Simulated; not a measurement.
# Zn/BN/Cu: the effect of an inserted layer, part 4 of 6

The clean Zn/BN/Cu junction against two with a changed interface. The lower electrode is Zn hcp(0001), the upper one Cu fcc(111); the barrier is BN zinc blende(111) (whole bilayers). In the first transport cell, after relaxation, the nearest pair of electrode and barrier is Zn–N at 2.06 Å, along the normal, at the lower face and Cu–B at 2.48 Å, at a slant, at the upper one. Added layers are forced onto the same net, whatever their own spacing. All share a net of side 2.613 Å, which strains the lower electrode by -1.8 %, the upper one by +1.8 % and the barrier by +1.8 %, against typed lattice constants near PBE's. The first steps treat the bulk electrodes alone.

PBE DFT, plane waves, PAW files (the session's first sound run).

So far, transmission at the Fermi level (a spin, zone mean): step 5 (T(E) of the junction, inserted clean, atomic planes in the barrier 8) 0.0175; step 6 (conductance, inserted clean, atomic planes in the barrier 8) 0.0172.

## Step 7: Relaxing the interfaces, 18 atoms, inserted 2 monolayer of Al at the left face

This step: PBE DFT, plane waves, PAW files.

System of this step: Zn/2 monolayer of Al/BN/Cu. The cell holds 18 atoms: 4 Zn, 2 Al, 4 N, 4 B and 4 Cu. Its edges and angles: a = 2.613 Å, b = 2.613 Å, c = 43.746 Å, α = 90.0°, β = 90.0°, γ = 120.0°. Vacuum lies along c.

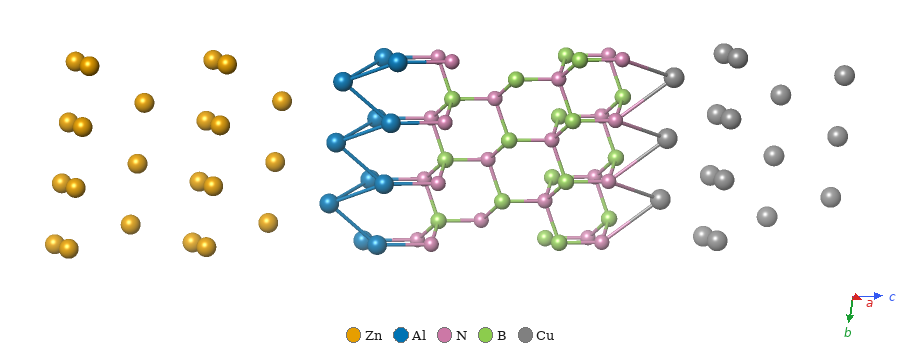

The cell of this step (zinc orange, aluminium blue, nitrogen pink, boron green, copper grey). 1×3×1 cells are drawn. Some periodic images of atoms are drawn too.

The new interface needs a relaxation of its own, since bond lengths at the faces set the dipole and the overlap. A short slab in vacuum serves: only the barrier and the layers next to it are taken over, and later cells can add or drop layers in the barrier's middle. The dipole correction removes the field that unlike faces would set up across the vacuum.

File input.yaml:

```yaml
crystal:
  lattice:
    - [2.613, 0.0, 0.0]
    - [-1.3065, 2.2629243801, 0.0]
    - [0.0, 0.0, 43.7461811312]
  atoms:
    - { symbol: Zn, position: [0.0, 0.0, 0.1828731056] }
    - { symbol: Zn, position: [0.33333333, 0.66666667, 0.2401492329] }
    - { symbol: Zn, position: [0.0, 0.0, 0.2974253603] }
    - { symbol: Zn, position: [0.33333333, 0.66666667, 0.3547014877] }
    - { symbol: Al, position: [0.66666667, 0.33333333, 0.3996967094] }
    - { symbol: Al, position: [0.0, 0.0, 0.4395264718] }
    - { symbol: "N", position: [0.0, 0.0, 0.4845589741] }
    - { symbol: B, position: [0.33333333, 0.66666667, 0.4963850041] }
    - { symbol: "N", position: [0.33333333, 0.66666667, 0.5318630944] }
    - { symbol: B, position: [0.66666667, 0.33333333, 0.5436891244] }
    - { symbol: "N", position: [0.66666667, 0.33333333, 0.5791672147] }
    - { symbol: B, position: [0.0, 0.0, 0.5909932447] }
    - { symbol: "N", position: [0.0, 0.0, 0.626471335] }
    - { symbol: B, position: [0.33333333, 0.66666667, 0.638297365] }
    - { symbol: Cu, position: [0.66666667, 0.33333333, 0.6752145335] }
    - { symbol: Cu, position: [0.0, 0.0, 0.7225186538] }
    - { symbol: Cu, position: [0.33333333, 0.66666667, 0.7698227741] }
    - { symbol: Cu, position: [0.66666667, 0.33333333, 0.8171268944] }
kpoints:
  mp_grid: { grid: [12, 12, 1] }
scf:
  occupations: { method: fermi_dirac, width: 0.1 }
  max_iter: 150
hamiltonian:
  xc: pbe
efield:
  axis: 3
  dipole_correction: true
relax:
  f_tol: 0.04
  max_steps: 60
output:
  forces: true
```

The run is started by

```
$ dft run input.yaml --threads 4 --pin off --max-ram 12288MiB --backend cpu --events-out ev --progress --plain --runs-dir out
```

Numbers of over 12 decimals in the logs are rounded to 6 here.

The log of the run:

```text
[...]
Crystal: 18 atoms, lattice volume = 258.672 Å³
Basis set: ecut = 420 eV, 5205 PW (Γ), exchange–correlation on 36×36×600 points (8 copies of the dense FFT grid, shifted against one another)
Bands: 99, of which v1, the nominal top of the filled ones, is band 81 counted from 1 (80 counted from 0)
Symmetry: 6 space group operations
[...]
k-points: 19 of 144 (time reversal used)
[...]
SCF iter   1: F=—  HF=-43016.760122 eV  |F-HF|=—  |Δ(HF+E_count)|=         —  Δρ=2.34e-2  dr2=1.07e2  ethr=1.77e-3  p=-0.053 e·Å  D=-3.74e-2 V/Å  ΔV_dip=1.64 eV  dr2_dipole=8.30e1  V_vac-E_F(+/−)=5.54/3.91 eV  ⟨swp⟩=10.4  Hψ=10168  notcnv=0  defer=78
[...]
SCF iter  10: F=-43015.898064 eV  HF=-43015.898069 eV  |F-HF|=4.37e-6  |Δ(HF+E_count)|=   3.55e-6  Δρ=3.08e-5  dr2=6.52e-6  ethr=2.47e-8  p=-0.021 e·Å  D=-1.46e-2 V/Å  ΔV_dip=0.64 eV  dr2_dipole=5.56e-7  V_vac-E_F(+/−)=4.76/4.12 eV  ⟨swp⟩=4.4  Hψ=7775  notcnv=0
SCF 1 converged in 10 iterations: F = -43015.898064 eV  dr2 = 6.52e-6
[...]
relax step   1: F+E_penalty+E_count = -43015.89806430 eV  Δ(F+E_penalty+E_count) = +0.000e0 eV  max|allowed force component| = 5.586e0 eV/Å  Δτ_max = 0.0000 Å  (10 SCF iters, dr2 threshold 4.00e-5 eV, accepted)
[...]
SCF iter   7: F=-43016.958417 eV  HF=-43016.958443 eV  |F-HF|=2.63e-5  |Δ(HF+E_count)|=   1.41e-5  Δρ=5.87e-5  dr2=3.15e-5  ethr=6.17e-8  p=-0.024 e·Å  D=-1.65e-2 V/Å  ΔV_dip=0.72 eV  dr2_dipole=3.76e-7  V_vac-E_F(+/−)=4.74/4.02 eV  ⟨swp⟩=4.2  Hψ=7798  notcnv=0
SCF 2 converged in 7 iterations: F = -43016.958417 eV  dr2 = 3.15e-5
relax step   2: F+E_penalty+E_count = -43016.95841684 eV  Δ(F+E_penalty+E_count) = -1.060e0 eV  max|allowed force component| = 2.491e0 eV/Å  Δτ_max = 0.1948 Å  (7 SCF iters, dr2 threshold 1.00e-4 eV, accepted)
[...]
SCF iter   7: F=-43017.453324 eV  HF=-43017.453374 eV  |F-HF|=5.06e-5  |Δ(HF+E_count)|=   3.03e-6  Δρ=8.24e-5  dr2=5.21e-5  ethr=6.17e-8  p=-0.026 e·Å  D=-1.82e-2 V/Å  ΔV_dip=0.80 eV  dr2_dipole=7.05e-6  V_vac-E_F(+/−)=4.72/3.93 eV  ⟨swp⟩=4.1  Hψ=7867  notcnv=0
SCF 3 converged in 7 iterations: F = -43017.453324 eV  dr2 = 5.21e-5
relax step   3: F+E_penalty+E_count = -43017.45332361 eV  Δ(F+E_penalty+E_count) = -4.949e-1 eV  max|allowed force component| = 6.056e-1 eV/Å  Δτ_max = 0.1948 Å  (7 SCF iters, dr2 threshold 1.00e-4 eV, accepted)
[... from here on, the SCF cycles and remarks between the steps are left out ...]
relax step   4: F+E_penalty+E_count = -43017.70834440 eV  Δ(F+E_penalty+E_count) = -2.550e-1 eV  max|allowed force component| = 2.709e-1 eV/Å  Δτ_max = 0.1947 Å  (9 SCF iters, dr2 threshold 2.29e-5 eV, accepted)
relax step   5: F+E_penalty+E_count = -43017.87542206 eV  Δ(F+E_penalty+E_count) = -1.671e-1 eV  max|allowed force component| = 1.976e-1 eV/Å  Δτ_max = 0.1942 Å  (11 SCF iters, dr2 threshold 4.59e-6 eV, accepted)
relax step   6: F+E_penalty+E_count = -43017.96663902 eV  Δ(F+E_penalty+E_count) = -9.122e-2 eV  max|allowed force component| = 1.026e-1 eV/Å  Δτ_max = 0.1968 Å  (9 SCF iters, dr2 threshold 7.81e-6 eV, accepted)
relax step   7: F+E_penalty+E_count = -43018.01977324 eV  Δ(F+E_penalty+E_count) = -5.313e-2 eV  max|allowed force component| = 8.497e-2 eV/Å  Δτ_max = 0.2000 Å  (10 SCF iters, dr2 threshold 2.84e-6 eV, accepted)
relax step   8: F+E_penalty+E_count = -43018.05552622 eV  Δ(F+E_penalty+E_count) = -3.575e-2 eV  max|allowed force component| = 6.405e-2 eV/Å  Δτ_max = 0.1972 Å  (10 SCF iters, dr2 threshold 1.95e-6 eV, accepted)
relax step   9: F+E_penalty+E_count = -43018.07485021 eV  Δ(F+E_penalty+E_count) = -1.932e-2 eV  max|allowed force component| = 1.286e-1 eV/Å  Δτ_max = 0.1948 Å  (10 SCF iters, dr2 threshold 2.33e-6 eV, accepted)
relax step  10: F+E_penalty+E_count = -43018.08317331 eV  Δ(F+E_penalty+E_count) = -8.323e-3 eV  max|allowed force component| = 1.348e-1 eV/Å  Δτ_max = 0.1952 Å  (9 SCF iters, dr2 threshold 9.40e-6 eV, accepted)
relax step  11: F+E_penalty+E_count = -43018.09587551 eV  Δ(F+E_penalty+E_count) = -1.270e-2 eV  max|allowed force component| = 3.684e-2 eV/Å  Δτ_max = 0.1929 Å  (9 SCF iters, dr2 threshold 1.82e-5 eV, accepted)
relax step  12: F+E_penalty+E_count = -43018.09587879 eV  Δ(F+E_penalty+E_count) = -3.280e-6 eV  max|allowed force component| = 3.684e-2 eV/Å  Δτ_max = 0.0000 Å  (5 SCF iters, accepted)
SCF iter   1: F=—  HF=-43018.106664 eV  |F-HF|=—  |Δ(HF+E_count)|=         —  Δρ=4.15e-3  dr2=6.51e-2  ethr=3.74e-4  p=-0.019 e·Å  D=-1.30e-2 V/Å  ΔV_dip=0.57 eV  dr2_dipole=1.12e-3  V_vac-E_F(+/−)=4.71/4.14 eV  ⟨swp⟩=4.7  Hψ=5314  notcnv=0  defer=132
[...]
SCF iter  10: F=-43018.097280 eV  HF=-43018.097280 eV  |F-HF|=3.74e-8  |Δ(HF+E_count)|=   1.18e-7  Δρ=3.80e-6  dr2=4.63e-8  ethr=6.17e-11  p=-0.018 e·Å  D=-1.27e-2 V/Å  ΔV_dip=0.56 eV  dr2_dipole=2.09e-9  V_vac-E_F(+/−)=4.71/4.15 eV  ⟨swp⟩=4.5  Hψ=8468  notcnv=0
[...]
SCF 13 converged in 10 iterations: F = -43018.097280 eV  dr2 = 4.63e-8
relax step  13: F+E_penalty+E_count = -43018.09727966 eV  Δ(F+E_penalty+E_count) = -1.401e-3 eV  max|allowed force component| = 2.581e-2 eV/Å  Δτ_max = 0.0871 Å  (10 SCF iters, accepted)
SCF converged after 10 iterations
Free energy (F): -43018.097280 eV
[...]
Internal energy: -43017.959050 eV  (E = F + TS)
E sigma→0 (E₀):  -43018.028165 eV
Entropy (-TS):   -0.138230 eV (-7.679 meV/atom)
Fermi energy:    7.777949 eV
Dipole field:    D = -0.012791 V/Å  (p = -0.018285 e·Å, saw-weighted, corrected)
Work function:   Φ+ = 4.7095 eV   Φ− = 4.1502 eV
[...]
Vacuum region:   at the solve's end the planar-averaged density reaches 9.28e-5 e/Å³ inside the ramp window [0.9197, 0.0654] (bound 1e-5 e/Å³), and -1.99e-5 e/Å³ on another of its planes
[...]
--- Forces (eV/Å), atoms counted from 1 ---
  atom   1  Zn    -0.00000000    -0.00000000     0.00144889
  atom   2  Zn     0.00000000     0.00000000     0.00427290
  atom   3  Zn     0.00000000    -0.00000000    -0.00311250
  atom   4  Zn     0.00000000     0.00000000    -0.00110479
  atom   5  Al     0.00000000     0.00000000    -0.00164505
  atom   6  Al     0.00000000    -0.00000000     0.00146552
  atom   7  N     -0.00000000     0.00000000    -0.02314121
  atom   8  B      0.00000000    -0.00000000     0.02396137
  atom   9  N      0.00000000     0.00000000    -0.01944968
  atom  10  B     -0.00000000    -0.00000000     0.02085443
  atom  11  N      0.00000000     0.00000000    -0.02261069
  atom  12  B      0.00000000    -0.00000000     0.02581162
  atom  13  N     -0.00000000     0.00000000    -0.02165972
  atom  14  B      0.00000000    -0.00000000     0.01336331
  atom  15  Cu     0.00000000     0.00000000    -0.00074148
  atom  16  Cu     0.00000000     0.00000000     0.00189259
  atom  17  Cu     0.00000000     0.00000000     0.00126262
  atom  18  Cu     0.00000000    -0.00000000    -0.00090315
  max |Σ_I F_I| component: 3.50e-5 eV/Å
--- Relaxed structure (13 steps of the walk, 13 accepted, 0 SCFs on fresh bases) ---
  F+E_penalty+E_count = -43018.09727966 eV   max|allowed force component| = 2.581e-2 eV/Å
  atoms:
[...]
- { symbol: Zn, position: [0.333333, 0.666667, 0.208985] }
    - { symbol: Zn, position: [1.4391779952674162e-17, -1.804683506714641e-17, 0.269003] }
    - { symbol: Zn, position: [0.333333, 0.666667, 0.327640] }
    - { symbol: Al, position: [0.666667, 0.333333, 0.385160] }
    - { symbol: Al, position: [1.439177995267417e-17, -1.8046835067146394e-17, 0.446190] }
    - { symbol: N, position: [1.4391779952674174e-17, -1.8046835067146384e-17, 0.491658] }
    - { symbol: B, position: [0.333333, 0.666667, 0.502769] }
    - { symbol: N, position: [0.333333, 0.666667, 0.539319] }
    - { symbol: B, position: [0.666667, 0.333333, 0.550776] }
    - { symbol: N, position: [0.666667, 0.333333, 0.587137] }
    - { symbol: B, position: [1.4391779952674174e-17, -1.8046835067146384e-17, 0.598563] }
    - { symbol: N, position: [1.4391779952674174e-17, -1.8046835067146387e-17, 0.635114] }
    - { symbol: B, position: [0.333333, 0.666667, 0.646729] }
    - { symbol: Cu, position: [0.666667, 0.333333, 0.691664] }
[...]
- { symbol: Cu, position: [0.333333, 0.666667, 0.786473] }
    - { symbol: Cu, position: [0.666667, 0.333333, 0.833104] }
```

Elapsed: 2.6 min, on 4 threads of Arm Neoverse V2, shared host; peak memory 1.1 GiB.

Relaxation path:

```tsv
step	energy less that of the first step (eV)	largest force component (eV/Å)
1	0.0000	5.5864
2	-1.0604	2.4914
3	-1.5553	0.6056
4	-1.8103	0.2709
5	-1.9774	0.1976
6	-2.0686	0.1026
7	-2.1217	0.0850
8	-2.1575	0.0641
9	-2.1768	0.1286
10	-2.1851	0.1348
11	-2.1978	0.0368
12	-2.1978	0.0368
13	-2.1992	0.0258
```

Forces are held to the 6 operations that the run works with; a distortion that breaks them can't arise in this run.

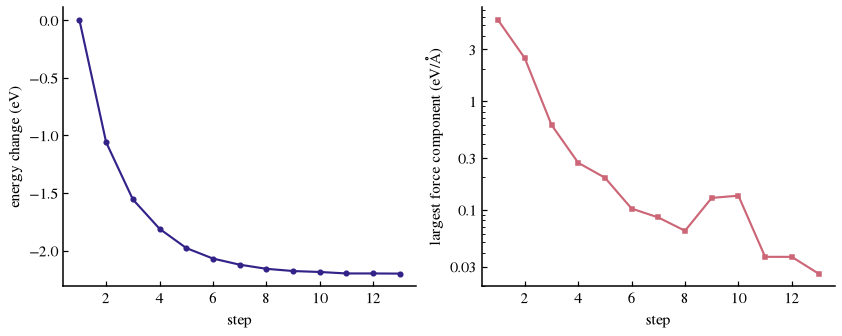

Energy and largest force along the relaxation.

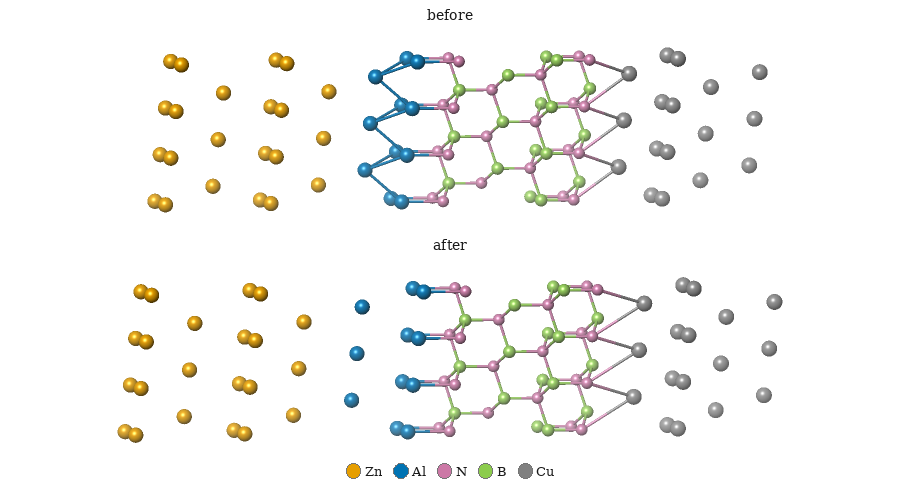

Before and after, at one scale.

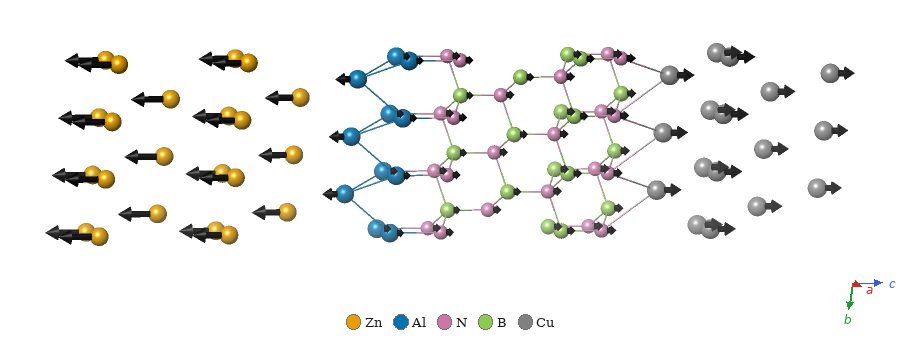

Displacements in the relaxation, scaled; the longest in the cell stands for 1.42 Å. 1×3×1 cells are drawn. Some periodic images of atoms are drawn too.

The atoms that moved most (Å):

```tsv
atom	dx	dy	dz	length
Zn1	0.000	0.000	-1.415	1.415
Zn2	0.000	0.000	-1.363	1.363
Zn3	0.000	0.000	-1.243	1.243
Zn4	0.000	0.000	-1.184	1.184
Cu16	0.000	0.000	0.751	0.751
Cu17	0.000	0.000	0.728	0.728
Cu15	0.000	0.000	0.720	0.720
Cu18	0.000	0.000	0.699	0.699
```

Numbers from this step:

| Property | Result |
| --- | --- |
| free energy | -43018.0973 eV |
| Fermi energy | 7.778 eV |

The largest force component on a free atom ends at 0.026 eV/Å. At one or more of this run's solves the program warned of density in the dipole ramp over its bound, where dipole, forces and levels can be off.

(Continued in part 5 of 6.)

[Logs are printed without paths, hosts, clocks, repeated set-up lines and the standing remarks that a program may print on its own settings, such as how far it seeks lower states.]

[Hosts, paths, dates, database ids (printed as entryN), source tags and the programs' standing remarks are cut or masked in the printed files.]
